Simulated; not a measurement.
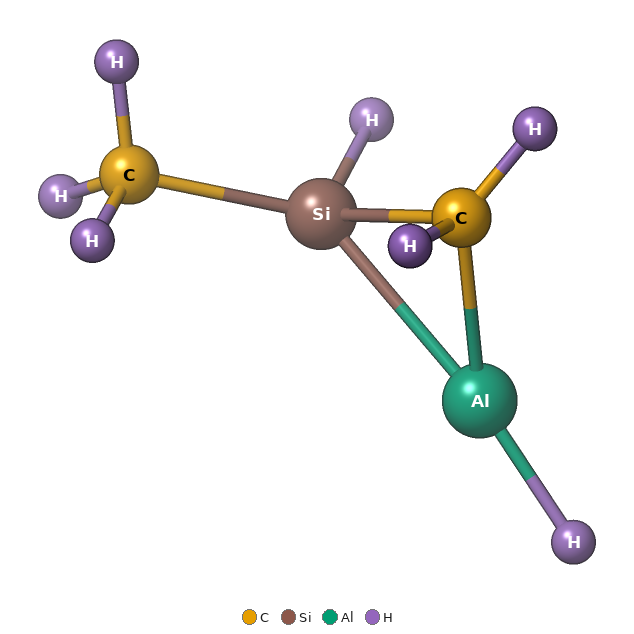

Atoms fade into the background with distance from the viewer. The geometry was computed by an optimisation with PBE0-D4/def2-TZVP.

> Which symmetry elements does this geometry have?

It has no symmetry element but the identity, so the point group is C1. The group has 1 operation. The geometry is chiral, and symmetry allows a dipole moment.

Time and hardware: the PBE0-D4/def2-TZVP relaxation behind this (11 atoms in its input) took 51 s (wall time) on 2 threads of AMD EPYC 9B14. The host was shared, and the program was a development build.
